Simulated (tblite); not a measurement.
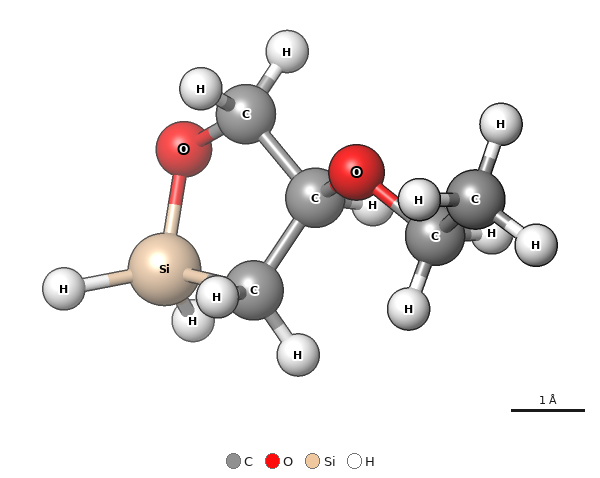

Fig. 1: The starting structure (ball-and-stick view, seen at a tilt). Bond lengths as drawn: C–C 1.51 to 1.56 Å, C–H 1.08 to 1.10 Å, C–O 1.42 to 1.44 Å, C–Si 1.87 Å, H–Si 1.47 to 1.48 Å and O–Si 1.68 Å.

## Geometry relaxation of C$_{5}$H$_{12}$O$_{2}$Si (part 1 of 2)

C$_{5}$H$_{12}$O$_{2}$Si, computed with GFN2-xTB geometry optimisation, gas phase (tblite 0.8.0).

It belongs to a series of runs on one base structure; here: H on C replaced by OC2H5.

### Output
```
step      E/eV     max force
  0    -727.27618    1.538
  1    -727.36587    0.845
  2    -727.39177    0.253
  3    -727.40125    0.221
  4    -727.40889    0.189
  5    -727.41261    0.174
  6    -727.41677    0.162
  7    -727.42040    0.141
  8    -727.42363    0.122
  9    -727.42582    0.097
 10    -727.42745    0.094
 11    -727.42876    0.083
 12    -727.42968    0.068
 13    -727.43018    0.046
 14    -727.43049    0.044
 15    -727.43083    0.052
 16    -727.43125    0.053
 17    -727.43168    0.051
 18    -727.43211    0.059
 19    -727.43260    0.078
 20    -727.43329    0.097
 21    -727.43416    0.098
 22    -727.43499    0.071
 23    -727.43555    0.048
 24    -727.43589    0.038
 25    -727.43613    0.038
 26    -727.43632    0.024
 27    -727.43647    0.026
 28    -727.43662    0.028
 29    -727.43679    0.038
 30    -727.43699    0.041
 31    -727.43719    0.030
 32    -727.43738    0.031
 33    -727.43753    0.027
 34    -727.43765    0.024
 35    -727.43773    0.018
 36    -727.43778    0.017
 37    -727.43783    0.016
 38    -727.43788    0.016
 39    -727.43793    0.016
 40    -727.43799    0.014
 41    -727.43803    0.017
 42    -727.43807    0.017
 43    -727.43811    0.016
 44    -727.43814    0.010
 45    -727.43816    0.009
```

### Trajectory as extended XYZ (Å, eV, eV/Å), 24 of the 46 frames kept, from step=0 to step=45
```
20
Properties=species:S:1:pos:R:3:forces:R:3 step=0 energy=-727.27618
C    -3.1919   -0.2045    0.0045   -0.9230   0.2040   0.3780
C    -1.7990   -0.3765   -0.5414    0.4010  -0.2930   1.0570
O    -0.8680   -0.1954    0.5473   -0.0470  -0.2750  -0.6590
C     0.4815   -0.3866    0.1551   -0.0710   0.3600   0.7980
C     1.3688   -0.4433    1.4412    0.3500   0.0660  -0.3470
O     2.7480   -0.2616    1.0686   -1.1580   0.5980  -0.8170
Si    2.8568    0.7012   -0.3099    0.9260  -0.4560   0.7420
C     1.0276    0.7627   -0.7021   -0.2840  -0.1100  -0.2450
H    -3.3968   -0.9233    0.8080    0.1420   0.1230  -0.2900
H    -3.3287    0.7968    0.4393    0.1440  -0.3060  -0.2320
H    -3.9444   -0.3417   -0.7887    0.3640   0.0340   0.2780
H    -1.6842   -1.3929   -0.9416    0.1080   0.0280  -0.1110
H    -1.6114    0.3549   -1.3112    0.1750   0.2940  -0.4380
H     0.5905   -1.3522   -0.3700    0.0040   0.1750  -0.0080
H     1.0773    0.3430    2.1574    0.0120  -0.1200  -0.3730
H     1.2569   -1.4053    1.9539    0.1620   0.0750  -0.1730
H     3.6163   -0.0131   -1.3566   -0.1020   0.1040   0.3240
H     3.4007    2.0323    0.0160   -0.0540  -0.2730  -0.0100
H     0.5797    1.7179   -0.4017   -0.0370  -0.3270  -0.0280
H     0.8151    0.5981   -1.7611   -0.1130   0.1000   0.1550
20
Properties=species:S:1:pos:R:3:forces:R:3 step=2 energy=-727.39177
C    -3.2095   -0.2010    0.0145    0.1670  -0.0160   0.0190
C    -1.7921   -0.3795   -0.5197   -0.0850   0.0310  -0.0890
O    -0.8693   -0.2027    0.5366   -0.0110  -0.0390   0.2200
C     0.4799   -0.3788    0.1710   -0.0500   0.0360  -0.0860
C     1.3738   -0.4406    1.4329   -0.2340   0.0220  -0.0940
O     2.7152   -0.2452    1.0458   -0.2150   0.0360  -0.0680
Si    2.8791    0.6900   -0.2919    0.0220   0.0650  -0.0880
C     1.0262    0.7586   -0.7046    0.1860  -0.0600   0.0350
H    -3.3943   -0.9216    0.8018   -0.0410  -0.0970   0.0650
H    -3.3253    0.7915    0.4338    0.0050   0.1020   0.0060
H    -3.9352   -0.3410   -0.7826    0.0650  -0.0090  -0.0010
H    -1.6807   -1.3921   -0.9448    0.0490   0.0790  -0.0130
H    -1.6073    0.3584   -1.3192    0.0230  -0.1120   0.0670
H     0.5909   -1.3434   -0.3682    0.0230   0.1990   0.0650
H     1.0777    0.3394    2.1450   -0.0400   0.0270  -0.1640
H     1.2637   -1.4024    1.9471    0.1850   0.0410  -0.1650
H     3.6142   -0.0106   -1.3458    0.0560  -0.0320   0.1890
H     3.3997    2.0235    0.0164    0.0420  -0.1260   0.0590
H     0.5780    1.7079   -0.4026   -0.0350  -0.1530   0.0010
H     0.8101    0.6004   -1.7585   -0.1120   0.0080   0.0420
20
Properties=species:S:1:pos:R:3:forces:R:3 step=4 energy=-727.40889
C    -3.2060   -0.2010    0.0185    0.0450  -0.0070   0.0130
C    -1.7934   -0.3788   -0.5175    0.0260  -0.0140   0.0150
O    -0.8710   -0.2064    0.5442   -0.0410   0.0240   0.0260
C     0.4762   -0.3745    0.1706   -0.0690   0.0210  -0.0650
C     1.3629   -0.4385    1.4253   -0.0630   0.0270  -0.0330
O     2.6974   -0.2398    1.0372    0.1140  -0.0470   0.0600
Si    2.8844    0.6908   -0.2925   -0.1510   0.0570  -0.0990
C     1.0339    0.7551   -0.7042   -0.0690   0.0240  -0.0460
H    -3.3957   -0.9260    0.8035   -0.0110  -0.0210   0.0350
H    -3.3240    0.7953    0.4328    0.0130   0.0270   0.0190
H    -3.9291   -0.3413   -0.7810    0.0360  -0.0070  -0.0030
H    -1.6771   -1.3879   -0.9463    0.0290   0.0210   0.0030
H    -1.6048    0.3536   -1.3175    0.0260  -0.0220   0.0560
H     0.5922   -1.3316   -0.3652    0.0020  -0.0130  -0.0480
H     1.0745    0.3410    2.1335   -0.1270   0.0990  -0.0280
H     1.2753   -1.4002    1.9363    0.0690  -0.0380  -0.0930
H     3.6180   -0.0128   -1.3331    0.1400  -0.1060   0.0640
H     3.4026    2.0153    0.0203    0.0930   0.0170   0.0840
H     0.5759    1.6972   -0.4025   -0.0050  -0.0210   0.0300
H     0.8027    0.6013   -1.7555   -0.0560  -0.0190   0.0100
20
Properties=species:S:1:pos:R:3:forces:R:3 step=6 energy=-727.41677
C    -3.2025   -0.2014    0.0220   -0.0650   0.0030   0.0220
C    -1.7927   -0.3793   -0.5145    0.0170  -0.0180   0.0630
O    -0.8741   -0.2069    0.5492    0.0190   0.0270  -0.0660
C     0.4704   -0.3713    0.1670    0.0200  -0.0390   0.0260
C     1.3550   -0.4353    1.4195    0.1300   0.0270   0.0240
O     2.6937   -0.2386    1.0351    0.0420   0.0490  -0.0210
Si    2.8791    0.6938   -0.2978   -0.0040  -0.0260   0.0120
C     1.0325    0.7544   -0.7068   -0.1570   0.0160  -0.0360
H    -3.3969   -0.9291    0.8062    0.0160   0.0440  -0.0050
H    -3.3223    0.7983    0.4333    0.0240  -0.0510   0.0120
H    -3.9232   -0.3419   -0.7800    0.0210  -0.0030   0.0080
H    -1.6731   -1.3849   -0.9470    0.0190  -0.0390   0.0140
H    -1.6016    0.3502   -1.3133    0.0230   0.0510   0.0160
H     0.5926   -1.3263   -0.3670   -0.0420  -0.0750  -0.0810
H     1.0643    0.3476    2.1251   -0.1060   0.0230  -0.0220
H     1.2855   -1.4012    1.9244   -0.0310  -0.0100  -0.0410
H     3.6290   -0.0207   -1.3216    0.0980  -0.0730   0.0630
H     3.4101    2.0116    0.0279    0.0580   0.0060   0.0540
H     0.5741    1.6911   -0.4003   -0.0320   0.1020   0.0340
H     0.7949    0.6005   -1.7542   -0.0510  -0.0140  -0.0760
20
Properties=species:S:1:pos:R:3:forces:R:3 step=8 energy=-727.42363
C    -3.2015   -0.2019    0.0261   -0.0260  -0.0070  -0.0110
C    -1.7916   -0.3805   -0.5095   -0.0050   0.0020  -0.0050
O    -0.8752   -0.2055    0.5514    0.0690  -0.0150  -0.0140
C     0.4667   -0.3716    0.1641    0.0820  -0.0510   0.0180
C     1.3548   -0.4307    1.4155    0.0810  -0.0100   0.0000
O     2.6934   -0.2341    1.0325   -0.0410   0.1100  -0.0320
Si    2.8733    0.6961   -0.3036    0.0940  -0.0150   0.0160
C     1.0223    0.7551   -0.7115   -0.0060   0.0240  -0.0130
H    -3.3973   -0.9295    0.8093    0.0110   0.0380   0.0070
H    -3.3191    0.7984    0.4351    0.0110  -0.0440   0.0220
H    -3.9169   -0.3428   -0.7791   -0.0270  -0.0030  -0.0050
H    -1.6681   -1.3844   -0.9462   -0.0020  -0.0390   0.0380
H    -1.5973    0.3499   -1.3073   -0.0090   0.0520   0.0070
H     0.5898   -1.3261   -0.3740   -0.0620  -0.0440  -0.0370
H     1.0475    0.3551    2.1152   -0.0140  -0.0780  -0.0340
H     1.2931   -1.4024    1.9103   -0.0720   0.0370   0.0300
H     3.6465   -0.0333   -1.3055    0.0200  -0.0100   0.0850
H     3.4212    2.0079    0.0388   -0.0050  -0.0540   0.0000
H     0.5699    1.6923   -0.3960   -0.0430   0.0850  -0.0090
H     0.7833    0.5989   -1.7583   -0.0560   0.0230  -0.0630
20
Properties=species:S:1:pos:R:3:forces:R:3 step=10 energy=-727.42745
C    -3.2019   -0.2028    0.0273    0.0340  -0.0100  -0.0190
C    -1.7908   -0.3811   -0.5074    0.0140   0.0080  -0.0210
O    -0.8719   -0.2056    0.5518    0.0320  -0.0340   0.0170
C     0.4692   -0.3744    0.1623    0.0230   0.0110  -0.0640
C     1.3585   -0.4291    1.4129   -0.0490  -0.0300  -0.0470
O     2.6929   -0.2259    1.0308   -0.0060   0.0590   0.0400
Si    2.8740    0.6971   -0.3069    0.0070   0.0260  -0.0260
C     1.0167    0.7574   -0.7152    0.0890   0.0250  -0.0170
H    -3.3969   -0.9276    0.8117   -0.0010   0.0000   0.0190
H    -3.3169    0.7961    0.4377   -0.0040  -0.0020   0.0200
H    -3.9155   -0.3435   -0.7791   -0.0350  -0.0020  -0.0010
H    -1.6657   -1.3864   -0.9432   -0.0110   0.0000   0.0340
H    -1.5957    0.3527   -1.3034   -0.0250   0.0100   0.0130
H     0.5847   -1.3291   -0.3802   -0.0270   0.0010  -0.0010
H     1.0375    0.3547    2.1085    0.0260  -0.0690  -0.0110
H     1.2928   -1.4012    1.9050   -0.0350   0.0220   0.0550
H     3.6577   -0.0413   -1.2921    0.0130  -0.0080   0.0500
H     3.4272    2.0032    0.0447   -0.0090  -0.0270  -0.0180
H     0.5653    1.6976   -0.3945   -0.0050  -0.0290  -0.0470
H     0.7738    0.5997   -1.7636   -0.0320   0.0510   0.0240
20
Properties=species:S:1:pos:R:3:forces:R:3 step=12 energy=-727.42968
C    -3.2009   -0.2038    0.0271    0.0140   0.0000   0.0120
C    -1.7893   -0.3812   -0.5066    0.0040  -0.0010   0.0080
O    -0.8679   -0.2078    0.5521   -0.0110  -0.0040  -0.0130
C     0.4721   -0.3753    0.1577   -0.0260   0.0220  -0.0510
C     1.3585   -0.4300    1.4085   -0.0450  -0.0140  -0.0240
O     2.6918   -0.2168    1.0321    0.0150   0.0040   0.0570
Si    2.8753    0.6988   -0.3096   -0.0350   0.0070  -0.0010
C     1.0182    0.7602   -0.7187    0.0230  -0.0090  -0.0160
H    -3.3966   -0.9262    0.8140    0.0030  -0.0160   0.0020
H    -3.3157    0.7941    0.4403   -0.0050   0.0080   0.0030
H    -3.9166   -0.3440   -0.7787   -0.0010   0.0010   0.0230
H    -1.6649   -1.3877   -0.9394   -0.0080   0.0140   0.0050
H    -1.5963    0.3554   -1.3005   -0.0140  -0.0140   0.0050
H     0.5799   -1.3310   -0.3843    0.0160   0.0140  -0.0170
H     1.0330    0.3500    2.1038    0.0000  -0.0110   0.0140
H     1.2901   -1.3992    1.9055   -0.0010  -0.0100   0.0210
H     3.6653   -0.0466   -1.2810    0.0260  -0.0230   0.0040
H     3.4302    1.9991    0.0470    0.0100   0.0360  -0.0180
H     0.5625    1.6990   -0.3967    0.0270  -0.0520  -0.0340
H     0.7662    0.6037   -1.7655    0.0070   0.0470   0.0210
20
Properties=species:S:1:pos:R:3:forces:R:3 step=14 energy=-727.43049
C    -3.2000   -0.2041    0.0280   -0.0130   0.0040   0.0230
C    -1.7888   -0.3812   -0.5058   -0.0170  -0.0020   0.0060
O    -0.8669   -0.2088    0.5516   -0.0080   0.0170  -0.0180
C     0.4720   -0.3748    0.1537   -0.0060  -0.0120   0.0090
C     1.3563   -0.4309    1.4057    0.0040   0.0030   0.0170
O     2.6912   -0.2127    1.0351   -0.0090   0.0020   0.0170
Si    2.8749    0.6995   -0.3102    0.0160  -0.0130   0.0270
C     1.0198    0.7605   -0.7208   -0.0150  -0.0220  -0.0060
H    -3.3962   -0.9266    0.8149    0.0070  -0.0130  -0.0010
H    -3.3155    0.7938    0.4414   -0.0020   0.0040   0.0020
H    -3.9169   -0.3441   -0.7772    0.0080   0.0010   0.0240
H    -1.6650   -1.3875   -0.9378   -0.0060   0.0000  -0.0100
H    -1.5972    0.3556   -1.2992   -0.0080  -0.0080  -0.0070
H     0.5790   -1.3307   -0.3870    0.0190   0.0050  -0.0330
H     1.0311    0.3475    2.1025   -0.0220   0.0030   0.0120
H     1.2892   -1.3989    1.9063   -0.0020  -0.0110  -0.0120
H     3.6695   -0.0499   -1.2761    0.0110  -0.0120   0.0080
H     3.4319    1.9993    0.0468    0.0030   0.0310  -0.0240
H     0.5628    1.6970   -0.3992    0.0200   0.0000  -0.0020
H     0.7636    0.6077   -1.7656    0.0200   0.0230  -0.0320
20
Properties=species:S:1:pos:R:3:forces:R:3 step=16 energy=-727.43125
C    -3.1999   -0.2041    0.0307   -0.0120  -0.0010   0.0120
C    -1.7899   -0.3813   -0.5050   -0.0140   0.0010  -0.0130
O    -0.8667   -0.2081    0.5499    0.0090   0.0100  -0.0010
C     0.4714   -0.3752    0.1505    0.0230  -0.0220   0.0300
C     1.3542   -0.4316    1.4048    0.0160   0.0090   0.0270
O     2.6903   -0.2093    1.0397   -0.0230   0.0080  -0.0150
Si    2.8756    0.6993   -0.3085    0.0430  -0.0070   0.0200
C     1.0208    0.7589   -0.7232    0.0080   0.0020   0.0000
H    -3.3954   -0.9283    0.8158    0.0050  -0.0060   0.0150
H    -3.3157    0.7941    0.4427    0.0000   0.0020   0.0150
H    -3.9168   -0.3441   -0.7737   -0.0090  -0.0020   0.0060
H    -1.6658   -1.3872   -0.9373   -0.0110  -0.0100  -0.0120
H    -1.5990    0.3548   -1.2987   -0.0120   0.0010  -0.0190
H     0.5800   -1.3299   -0.3921    0.0040  -0.0030  -0.0170
H     1.0276    0.3455    2.1026   -0.0360   0.0010   0.0020
H     1.2882   -1.3997    1.9062   -0.0040  -0.0060  -0.0300
H     3.6741   -0.0537   -1.2712   -0.0090   0.0050   0.0280
H     3.4334    2.0023    0.0442   -0.0150  -0.0080  -0.0310
H     0.5650    1.6949   -0.4018    0.0090   0.0360   0.0250
H     0.7635    0.6134   -1.7684    0.0290  -0.0120  -0.0430
20
Properties=species:S:1:pos:R:3:forces:R:3 step=18 energy=-727.43211
C    -3.2005   -0.2043    0.0348    0.0040  -0.0070  -0.0060
C    -1.7919   -0.3815   -0.5048    0.0060   0.0030  -0.0170
O    -0.8658   -0.2067    0.5473    0.0150  -0.0110  -0.0010
C     0.4722   -0.3768    0.1477    0.0200   0.0150  -0.0090
C     1.3523   -0.4320    1.4051   -0.0080   0.0060  -0.0040
O     2.6884   -0.2043    1.0452   -0.0050   0.0050  -0.0110
Si    2.8786    0.6987   -0.3055    0.0010   0.0080  -0.0110
C     1.0226    0.7576   -0.7264    0.0340   0.0330   0.0040
H    -3.3939   -0.9307    0.8183    0.0020   0.0070   0.0240
H    -3.3159    0.7945    0.4457    0.0010  -0.0090   0.0260
H    -3.9176   -0.3443   -0.7689   -0.0250  -0.0030  -0.0030
H    -1.6679   -1.3876   -0.9374   -0.0160  -0.0050  -0.0050
H    -1.6023    0.3541   -1.2994   -0.0170   0.0040  -0.0210
H     0.5814   -1.3295   -0.3997   -0.0070  -0.0010   0.0240
H     1.0204    0.3430    2.1031   -0.0360  -0.0030  -0.0050
H     1.2865   -1.4012    1.9042    0.0030  -0.0050  -0.0290
H     3.6796   -0.0584   -1.2630   -0.0090   0.0060   0.0290
H     3.4343    2.0057    0.0386   -0.0190  -0.0240  -0.0250
H     0.5687    1.6947   -0.4033    0.0140   0.0210   0.0280
H     0.7656    0.6197   -1.7743    0.0430  -0.0390   0.0120
20
Properties=species:S:1:pos:R:3:forces:R:3 step=20 energy=-727.43329
C    -3.2013   -0.2051    0.0398    0.0140  -0.0080  -0.0130
C    -1.7940   -0.3815   -0.5057    0.0130  -0.0010  -0.0060
O    -0.8634   -0.2059    0.5432   -0.0010  -0.0160  -0.0280
C     0.4749   -0.3775    0.1433   -0.0130   0.0510  -0.0520
C     1.3494   -0.4317    1.4049   -0.0280  -0.0010  -0.0450
O     2.6852   -0.1972    1.0514    0.0210   0.0040   0.0210
Si    2.8826    0.6984   -0.3022   -0.0550   0.0090  -0.0240
C     1.0275    0.7586   -0.7303    0.0150   0.0270   0.0160
H    -3.3916   -0.9331    0.8234    0.0050   0.0240   0.0090
H    -3.3160    0.7938    0.4519    0.0040  -0.0270   0.0210
H    -3.9207   -0.3447   -0.7625   -0.0180  -0.0020   0.0120
H    -1.6720   -1.3884   -0.9380   -0.0140   0.0080   0.0000
H    -1.6081    0.3535   -1.3022   -0.0150  -0.0020  -0.0080
H     0.5827   -1.3289   -0.4076   -0.0030   0.0080   0.0510
H     1.0073    0.3394    2.1030   -0.0170  -0.0150  -0.0140
H     1.2846   -1.4039    1.8985    0.0080   0.0000  -0.0170
H     3.6864   -0.0644   -1.2495    0.0130  -0.0140   0.0010
H     3.4341    2.0083    0.0291    0.0000   0.0040  -0.0040
H     0.5750    1.6963   -0.4028    0.0230  -0.0130   0.0030
H     0.7723    0.6245   -1.7808    0.0470  -0.0370   0.0760
20
Properties=species:S:1:pos:R:3:forces:R:3 step=22 energy=-727.43499
C    -3.2017   -0.2068    0.0471    0.0080  -0.0020  -0.0050
C    -1.7970   -0.3816   -0.5079   -0.0090  -0.0070  -0.0070
O    -0.8600   -0.2053    0.5351   -0.0310   0.0150  -0.0370
C     0.4781   -0.3752    0.1339   -0.0380   0.0240  -0.0200
C     1.3432   -0.4311    1.4018   -0.0070  -0.0050  -0.0410
O     2.6806   -0.1855    1.0617    0.0150   0.0200   0.0320
Si    2.8861    0.6984   -0.2982   -0.0250  -0.0040  -0.0040
C     1.0361    0.7618   -0.7345   -0.0270  -0.0110   0.0320
H    -3.3876   -0.9351    0.8322    0.0140   0.0230  -0.0120
H    -3.3156    0.7908    0.4632    0.0120  -0.0290   0.0050
H    -3.9266   -0.3456   -0.7515    0.0000   0.0000   0.0310
H    -1.6794   -1.3892   -0.9394   -0.0020   0.0050  -0.0050
H    -1.6181    0.3522   -1.3076   -0.0060  -0.0040   0.0040
H     0.5847   -1.3269   -0.4158    0.0090   0.0080   0.0330
H     0.9855    0.3328    2.1014    0.0130  -0.0300  -0.0250
H     1.2826   -1.4078    1.8874   -0.0010   0.0120  -0.0110
H     3.6976   -0.0746   -1.2284    0.0250  -0.0300  -0.0270
H     3.4334    2.0125    0.0138    0.0210   0.0340   0.0210
H     0.5863    1.6985   -0.4013    0.0070  -0.0070  -0.0290
H     0.7867    0.6285   -1.7859    0.0220  -0.0140   0.0660
20
Properties=species:S:1:pos:R:3:forces:R:3 step=23 energy=-727.43555
C    -3.2016   -0.2075    0.0493    0.0010   0.0000   0.0000
C    -1.7982   -0.3818   -0.5090   -0.0170  -0.0060  -0.0140
O    -0.8596   -0.2047    0.5315   -0.0330   0.0280  -0.0200
C     0.4784   -0.3737    0.1302   -0.0290  -0.0040   0.0120
C     1.3408   -0.4309    1.3997    0.0080  -0.0050  -0.0170
O     2.6792   -0.1812    1.0657    0.0020   0.0270   0.0190
Si    2.8867    0.6983   -0.2970    0.0140  -0.0050   0.0070
C     1.0386    0.7627   -0.7350   -0.0260  -0.0180   0.0290
H    -3.3859   -0.9352    0.8349    0.0160   0.0090  -0.0090
H    -3.3153    0.7891    0.4672    0.0150  -0.0140   0.0010
H    -3.9287   -0.3459   -0.7471   -0.0010  -0.0010   0.0260
H    -1.6820   -1.3894   -0.9401    0.0020  -0.0040  -0.0110
H    -1.6217    0.3516   -1.3094   -0.0040   0.0000   0.0000
H     0.5857   -1.3259   -0.4174    0.0080   0.0010   0.0130
H     0.9785    0.3298    2.1001    0.0170  -0.0240  -0.0210
H     1.2820   -1.4088    1.8832   -0.0060   0.0100  -0.0120
H     3.7017   -0.0785   -1.2219    0.0150  -0.0230  -0.0240
H     3.4335    2.0145    0.0091    0.0200   0.0260   0.0230
H     0.5903    1.6992   -0.4013   -0.0060   0.0110  -0.0300
H     0.7923    0.6292   -1.7858    0.0050  -0.0070   0.0280
```

The GFN2-xTB geometry optimisation behind this (20 atoms in its input) took 0.36 s of wall time on one thread of Arm Neoverse V1, with a peak memory of 0.18 GiB. The host was shared with other jobs.
